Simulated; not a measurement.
**Run report: BeSb2Si, geometry relaxation (part 1 of 2)**

System: BeSb2Si (P-4m2, 4 atoms in the cell).
Method: DFT, r2SCAN+rVV10, plane waves, PAW, no spin polarisation.

The structure was built on a prototype by a generator; it need not be a known phase. The geometry comes from this level: PBEsol.

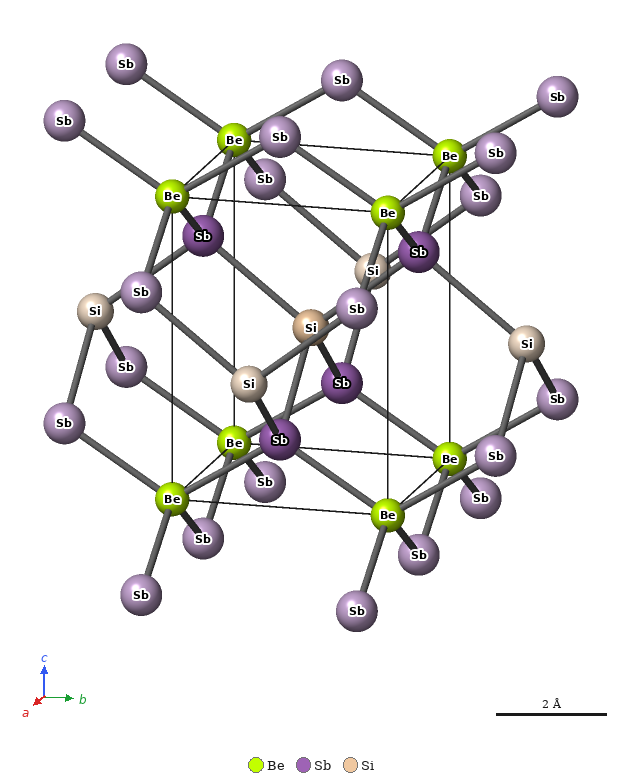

Fig. 1: The structure as given in the input (ball-and-stick view of the cell of the calculation, seen slightly off an axis; neighbours outside the cell are drawn fainter). An atom can appear more than once, as a periodic image.

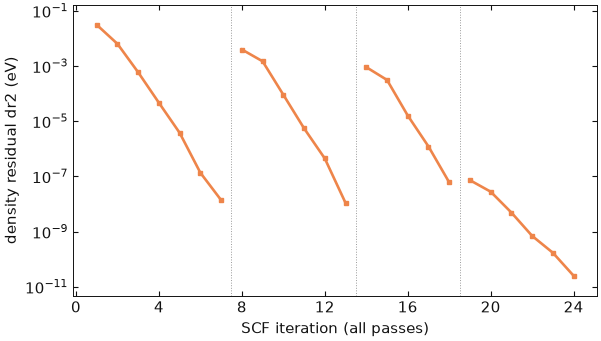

Fig. 2: Convergence of the self-consistent field: density residual dr2 against the SCF iteration. The dotted lines part the SCF passes of the relaxation: geometry steps, rejected trials and re-solves on a re-selected basis. The passes take 7, 6, 5 and 6 iterations.

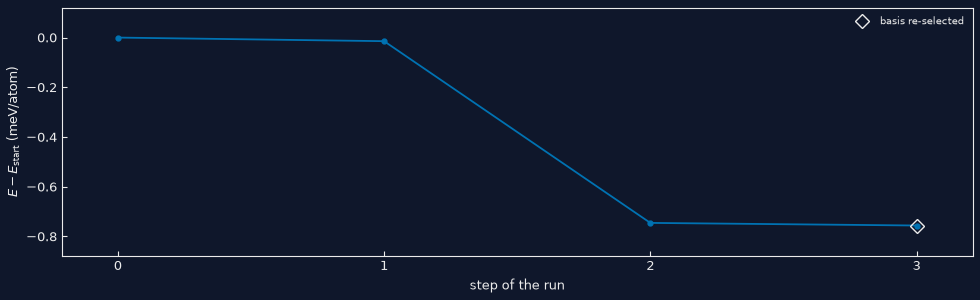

Fig. 3: Progress of the relaxation, step by step (the first geometry is step 0 here and step 1 in the log).

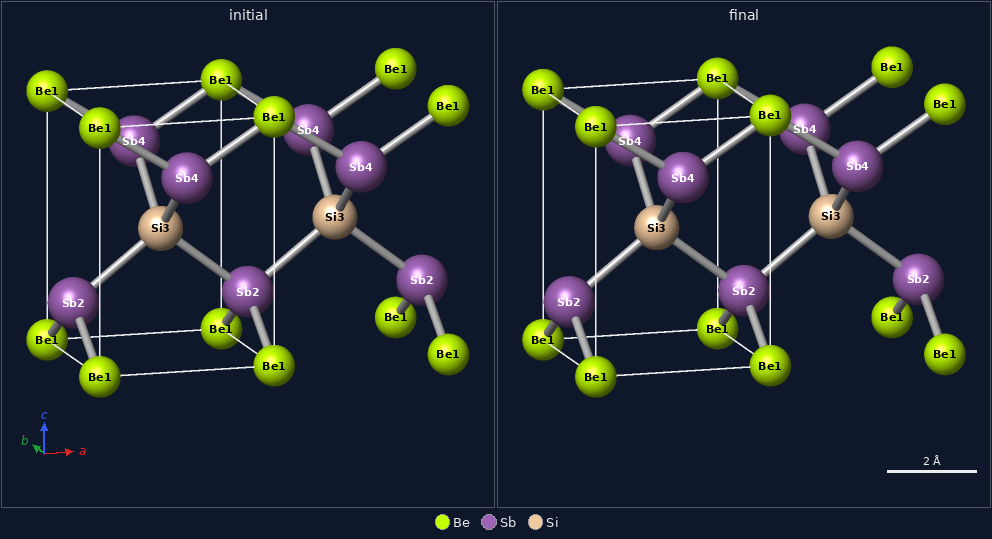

Fig. 4: Before (left) and after (right) the relaxation, at one scale (ball-and-stick view of the cell of the calculation, repeated 2 × 1 × 1, seen slightly off an axis). After 2 geometry steps the energy has fallen by 0.7 meV per atom. Largest force component: 0.14 eV/Å at the start, 0.0017 eV/Å at the end. Pressure: 0.48 GPa at the start and 0.00 GPa at the end. The largest moves relative to the cell, 0.013 Å, are those of Sb2 and Sb4. Si and Be stay in place. Cell: a = b 4.100 → 4.106 Å (+0.1 %), c 5.733 → 5.765 Å (+0.5 %). Volume +0.8 %. Among the contacts that change: Be1–Sb2 2.417 → 2.431 Å. The space group stays P-4m2 (No. 115). A last SCF at the same geometry on a re-selected plane-wave basis shifts the energy by next to nothing (0.0 meV per atom). (Atoms are counted from 1 in the order of the input.)

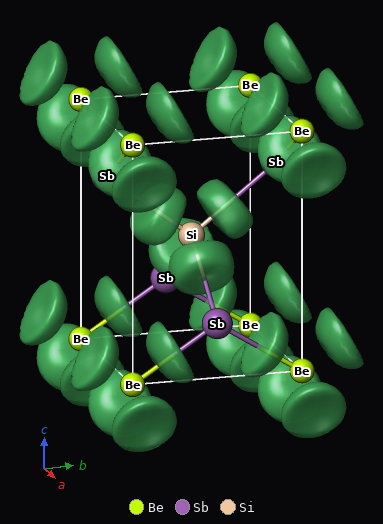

Fig. 5: Isosurface of the electron localisation function at 0.7 (green), seen slightly off an axis. Core shells and regions of very low density are left out. Sticks mark near contacts. The outline is the cell set on symmetry axes. Profiles from the grid: Be–Sb (2.43 Å): the ELF peaks at about 0.90 between the atoms, as expected for localised, shared-pair bonding. Si–Sb (2.59 Å): the ELF is about 0.80 at the midpoint. The fields are those of the smooth PAW valence density.

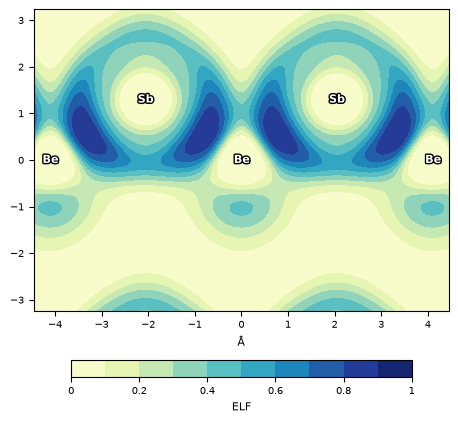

Fig. 6: Electron localisation function on the (100) plane of the conventional cell. The section cuts through Be and Sb sites. Be–Sb (2.43 Å): the ELF peaks at about 0.90 between the atoms, which marks a covalent bond.

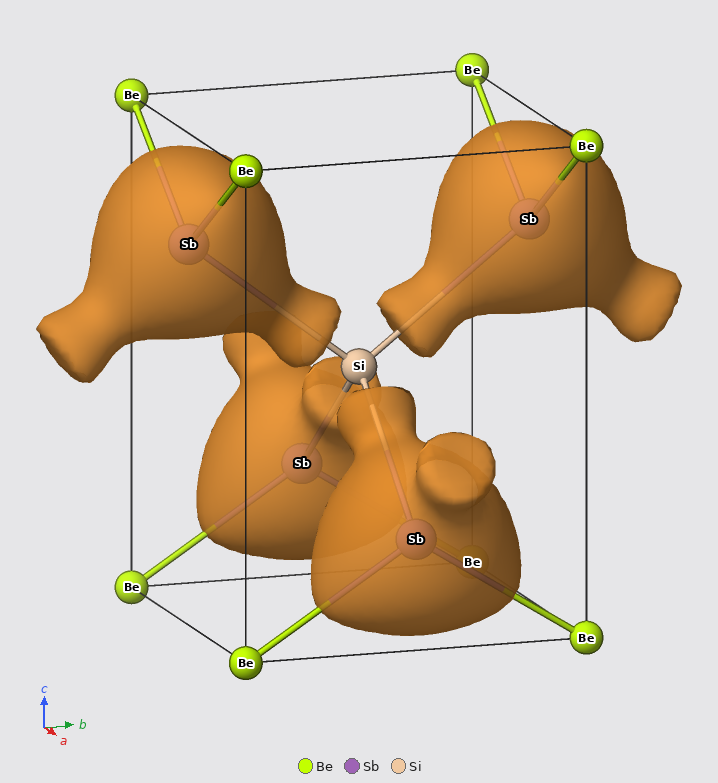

Fig. 7: Isosurface of the valence charge density (pseudo) at 0.4 e/Å³ (orange), seen slightly off an axis. Sticks mark near contacts. The outline is the cell set on symmetry axes. At this value the density breaks into separate islands; it holds about 70 % of the electrons treated as valence (semicore included). It is pinched off along the Be–Sb (2.43 Å) contacts. On the grid the lowest density along these lines, outside the cores, is 0.33 e/Å³ (Be–Sb, 2.43 Å) and 0.49 e/Å³ (Si–Sb, 2.59 Å).

The input that produced these results follows, with the program's output.

Input file
```yaml
crystal:
  lattice:
    - [4.0999106747, 0.0, 0.0]
    - [0.0, 4.0999106747, 0.0]
    - [0.0, 0.0, 5.7332271583]
  atoms:
    - { symbol: Be, position: [0.0, 0.0, 0.0] }
    - { symbol: Sb, position: [0.0, 0.5, 0.2234375938] }
    - { symbol: Si, position: [0.5, 0.5, 0.5] }
    - { symbol: Sb, position: [0.5, 0.0, 0.7765624062] }
kpoints:
  mp_grid: { grid: [6, 6, 4] }
hamiltonian:
  xc: r2scan
  dispersion: rvv10
scf:
  occupations: { method: fermi_dirac, width: 0.03 }
relax:
  f_tol: 0.01
  cell: {}
  max_steps: 120
output:
  write_density: true
  write_potential: true
  elf: true
  volumetric_format: npy
```

Command:
```bash
dft run input.yaml --threads 2 --pin off --max-ram 2211MiB --backend cpu --events-out ev --progress --plain --runs-dir out
```

Log
```
Engine: dft, x86_64-unknown-linux-gnu
Pseudopotentials: kind: paw
Pseudopotential: Be, paw, valence charge 2, recommended cutoff 500 eV (meta_gga), Be.paw
Pseudopotential: Sb, paw, valence charge 15, recommended cutoff 500 eV (meta_gga), Sb.paw
Pseudopotential: Si, paw, valence charge 4, recommended cutoff 500 eV (meta_gga), Si.paw
Functional definition: r2SCAN+rVV10
  parameter k0 = 0.174
  parameter k1 = 0.065
  parameter a1 = 4.9479
  exchange = r2scan_x(k0 = k0, k1 = k1, a1 = a1)
  correlation = r2scan_c + rvv10(11.95, 0.0093)
Crystal: 4 atoms, lattice volume = 96.371 Å³
Basis set: ecut = 500 eV, 2461 PW (Γ), exchange–correlation on 144×144×192 points (64 copies of the dense FFT grid, shifted against one another)
Bands: 22, of which v1, the nominal top of the filled ones, is band 18 counted from 1 (17 counted from 0)
Symmetry: 8 space group operations
Space group: P-4m2 (ITA 115), of the structure as read, at distance tolerance 4.6e-5 Å
k-points: 30 of 144 (time reversal used)
Non-local potential: Be, projectors of the file, l = 0: 2, l = 1: 2, l = 2: 1
Non-local potential: Sb, projectors of the file, l = 0: 2, l = 1: 2, l = 2: 2, l = 3: 2
Non-local potential: Si, projectors of the file, l = 0: 2, l = 1: 2, l = 2: 2
PAW form: soft (Blöchl's): semilocal exchange-correlation on the pseudo side does not see the compensation charge
rVV10 density: all electrons in the spheres
PAW frozen core: Be, regenerated for the run's functional (the file was generated under x = pbe(κ = 0.804, μ = 0.2195149727645171), c = pbe(β = 0.06672455060314922))
PAW frozen core: Sb, regenerated for the run's functional (the file was generated under x = pbe(κ = 0.804, μ = 0.2195149727645171), c = pbe(β = 0.06672455060314922))
PAW frozen core: Si, regenerated for the run's functional (the file was generated under x = pbe(κ = 0.804, μ = 0.2195149727645171), c = pbe(β = 0.06672455060314922))
PAW one-centre angular grid: Be, 302 points (default); XC on 255 of its mesh's 2635 points in the sphere
PAW one-centre angular grid: Sb, 590 points (default); XC on 160 Gauss nodes
PAW one-centre angular grid: Si, 302 points (default); XC on 160 Gauss nodes
Initial density: superposition of atomic densities (neutral atoms: chi_scale 0, normalization atom), corrected by the library's trained network
Initial wavefunctions: pseudopotential atomic-orbital guess
Functional: x = r2scan, c = r2scan + rvv10(b = 11.95, C = 0.0093); τ floored in thin density (d = 2e-4 eV/Å³)
SCF iter   1: F=—  HF=-13725.961045 eV  |F-HF|=—  |Δ(HF+E_count)|=         —  Δρ=5.02e-3  dr2=3.11e-2  dr2_τ=2.82e-2  ethr=1.77e-3  ⟨swp⟩=7.4  Hψ=3574  notcnv=0
preconditioner: auto → Resta (q_TF=auto, 2.315 Å⁻¹)  ε∞=4.3  [insulator: Δε(μ)=0.366 eV  Ē_g=8.294 eV  σ=0.030 eV  W_gap=0.55  n_scr=20 (ndim 8)  ℏωp=15.1 eV  f_vac=0.007  D(μ)=0.27/eV (n_scr^D=0)  ε∞_Penn≈4.3]
SCF iter   2: F=—  HF=-13725.989686 eV  |F-HF|=—  |Δ(HF+E_count)|=   2.86e-2  Δρ=2.44e-3  dr2=6.35e-3  dr2_τ=5.92e-5  ethr=8.65e-5  ⟨swp⟩=3.8  Hψ=1599  notcnv=0
SCF iter   3: F=—  HF=-13725.989175 eV  |F-HF|=—  |Δ(HF+E_count)|=   5.10e-4  Δρ=8.98e-4  dr2=5.90e-4  dr2_τ=1.87e-5  ethr=1.76e-5  ⟨swp⟩=2.3  Hψ=1042  notcnv=0
SCF iter   4: F=—  HF=-13725.989137 eV  |F-HF|=—  |Δ(HF+E_count)|=   3.80e-5  Δρ=1.99e-4  dr2=4.64e-5  dr2_τ=1.37e-6  ethr=1.64e-6  ⟨swp⟩=2.2  Hψ=952  notcnv=0
SCF iter   5: F=—  HF=-13725.989144 eV  |F-HF|=—  |Δ(HF+E_count)|=   6.20e-6  Δρ=5.24e-5  dr2=3.78e-6  dr2_τ=9.52e-8  ethr=1.29e-7  ⟨swp⟩=2.1  Hψ=874  notcnv=0
SCF iter   6: F=—  HF=-13725.989144 eV  |F-HF|=—  |Δ(HF+E_count)|=   5.69e-7  Δρ=1.22e-5  dr2=1.35e-7  dr2_τ=1.23e-8  ethr=1.05e-8  ⟨swp⟩=3.0  Hψ=1201  notcnv=0
SCF iter   7: F=-13725.989144 eV  HF=-13725.989144 eV  |F-HF|=6.84e-9  |Δ(HF+E_count)|=   2.70e-8  Δρ=3.36e-6  dr2=1.38e-8  dr2_τ=5.71e-10  ethr=2.78e-10  ⟨swp⟩=9.5  Hψ=4386  notcnv=0
SCF 1 converged in 7 iterations: F = -13725.989144 eV  dr2 = 1.38e-8
  greatest PAW one-centre occupation: 0.993 electrons in one spin orbital (limit 2), on the Sb atom at site 3 (counted from 0), in its partial waves of l = 2
relax step   1: F+E_penalty+E_count = -13725.98914409 eV  Δ(F+E_penalty+E_count) = +0.000e0 eV  max|allowed force component| = 1.365e-1 eV/Å  Δτ_max = 0.0000 Å  P = +0.475 GPa  Ω = 96.371 Å³  (7 SCF iters, dr2 threshold 1.00e-7 eV, accepted)
Crystal: 4 atoms, lattice volume = 97.663 Å³
Basis set: ecut = 500 eV, 2477 PW (Γ), exchange–correlation on 144×144×192 points (64 copies of the dense FFT grid, shifted against one another)
rVV10 density: all electrons in the spheres
Initial density: handed on by an earlier stage of this run
Initial wavefunctions: those handed on with the density
iter 1 solved again at ethr=1.10e-5 eV; its pass at ethr=3.10e-3 eV (dr2=3.98e-3 eV) is discarded
SCF iter   1: F=—  HF=-13725.964346 eV  |F-HF|=—  |Δ(HF+E_count)|=         —  Δρ=1.98e-3  dr2=3.96e-3  dr2_τ=2.58e-2  ethr=1.10e-5  ⟨swp⟩=1.8  Hψ=4131  notcnv=0
preconditioner: auto → Resta (q_TF=auto, 2.310 Å⁻¹)  ε∞=4.3  [insulator: Δε(μ)=0.095 eV  Ē_g=8.226 eV  σ=0.030 eV  W_gap=0.64  n_scr=20 (ndim 8)  ℏωp=15.0 eV  f_vac=0.006  D(μ)=0.18/eV (n_scr^D=0)  ε∞_Penn≈4.3]
SCF iter   2: F=—  HF=-13725.989379 eV  |F-HF|=—  |Δ(HF+E_count)|=   2.50e-2  Δρ=1.20e-3  dr2=1.48e-3  dr2_τ=2.81e-5  ethr=1.10e-5  ⟨swp⟩=2.2  Hψ=1315  notcnv=0
SCF iter   3: F=—  HF=-13725.989191 eV  |F-HF|=—  |Δ(HF+E_count)|=   1.88e-4  Δρ=3.17e-4  dr2=9.07e-5  dr2_τ=6.28e-6  ethr=4.10e-6  ⟨swp⟩=2.0  Hψ=833  notcnv=0
SCF iter   4: F=—  HF=-13725.989201 eV  |F-HF|=—  |Δ(HF+E_count)|=   9.74e-6  Δρ=7.20e-5  dr2=5.51e-6  dr2_τ=6.39e-8  ethr=2.52e-7  ⟨swp⟩=2.4  Hψ=981  notcnv=0
SCF iter   5: F=—  HF=-13725.989202 eV  |F-HF|=—  |Δ(HF+E_count)|=   1.12e-6  Δρ=1.84e-5  dr2=4.45e-7  dr2_τ=1.25e-8  ethr=1.53e-8  ⟨swp⟩=2.0  Hψ=871  notcnv=0
SCF iter   6: F=-13725.989202 eV  HF=-13725.989202 eV  |F-HF|=3.27e-10  |Δ(HF+E_count)|=   5.50e-8  Δρ=3.17e-6  dr2=1.09e-8  dr2_τ=2.29e-10  ethr=1.11e-9  ⟨swp⟩=9.3  Hψ=4494  notcnv=0
SCF 2 converged in 6 iterations: F = -13725.989202 eV  dr2 = 1.09e-8
  greatest PAW one-centre occupation: 0.993 electrons in one spin orbital (limit 2), on the Sb atom at site 1 (counted from 0), in its partial waves of l = 2
relax step   2: F+E_penalty+E_count = -13725.98920236 eV  Δ(F+E_penalty+E_count) = -5.826e-5 eV  max|allowed force component| = 1.705e-1 eV/Å  Δτ_max = 0.0281 Å  P = -0.220 GPa  Ω = 97.663 Å³  energy of the carried Pulay correction = -7.555e-5 eV  (6 SCF iters, dr2 threshold 4.00e-7 eV, accepted)
```

Time and hardware: the r2SCAN+rVV10 relaxation behind this (4 atoms in its input) took 21 s on 2 threads of AMD EPYC 9R45 (Zen 5), with a peak memory of 0.72 GiB. The host was shared, so the time is rough. The program was a development build.
